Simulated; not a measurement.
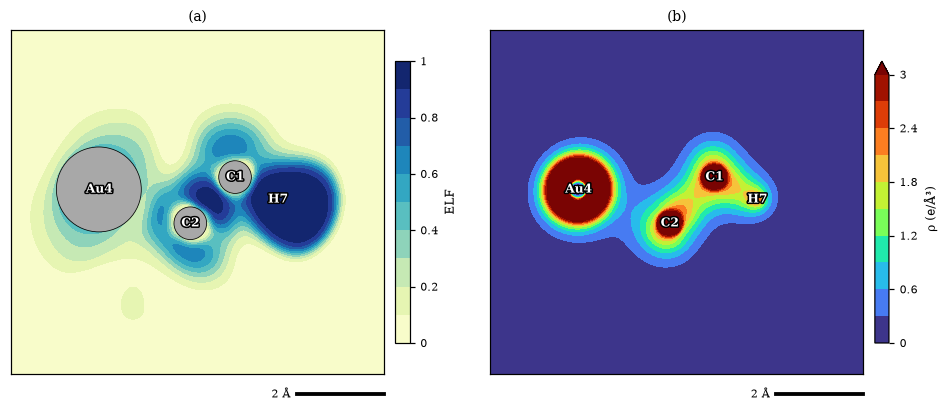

Figure 1: C3H6Au (charge +1). (a) electron localisation function; (b) electron density on the plane of atoms C2, C1 and H7. Grey discs cover the atomic cores in the ELF map.

Geometry: PBE0-D3(BJ)/def2-SVP; core potentials replace the inner electrons of Au.

The calculation used isolated molecule in a Gaussian basis; Kohn-Sham density functional theory, functional PBE0.

```yaml
atoms:
  - { symbol: C, position_ang: [0.1899, -0.4812, 1.9836] }
  - { symbol: C, position_ang: [0.3747, -1.8101, 2.6148] }
  - { symbol: C, position_ang: [-0.1796, -3.0153, 2.1389] }
  - { symbol: Au, position_ang: [1.8616, -3.1235, 1.5474] }
  - { symbol: H, position_ang: [1.0839, 0.1511, 2.0824] }
  - { symbol: H, position_ang: [-0.1267, -0.5356, 0.9337] }
  - { symbol: H, position_ang: [-0.6050, 0.0301, 2.5592] }
  - { symbol: H, position_ang: [0.7590, -1.8106, 3.6452] }
  - { symbol: H, position_ang: [-0.3129, -3.8630, 2.8223] }
  - { symbol: H, position_ang: [-0.7940, -3.0145, 1.2296] }
```

What does the map show?

Answer. The section cuts through C, Au and H sites. C–H (1.11 Å): ρ at the midpoint is about 1.9 e/Å³; the ELF climbs to about 1 towards the hydrogen, as it does in any bond to H (a covalent bond by its length). C–C (1.48 Å): the density is about 1.8 e/Å³ at the midpoint; the ELF peaks at about 0.95 between the atoms, as expected for localised, covalent bonding. C–Au (2.25 Å): ρ is about 0.64 e/Å³ halfway; the ELF peaks at about 0.60 in the valence shell of C, 0.7 Å from its nucleus, and is about 0.30 at the midpoint.

The run behind this (10 atoms in its input) took 6.9 s of wall time on 2 threads of Intel Xeon at 2.7 GHz. Launch command: `dft run input.yaml --threads 2 --pin off --max-ram 4350MiB --events-out events.jsonl --progress --plain --runs-dir runs`. The host was shared, and the program was a development build.
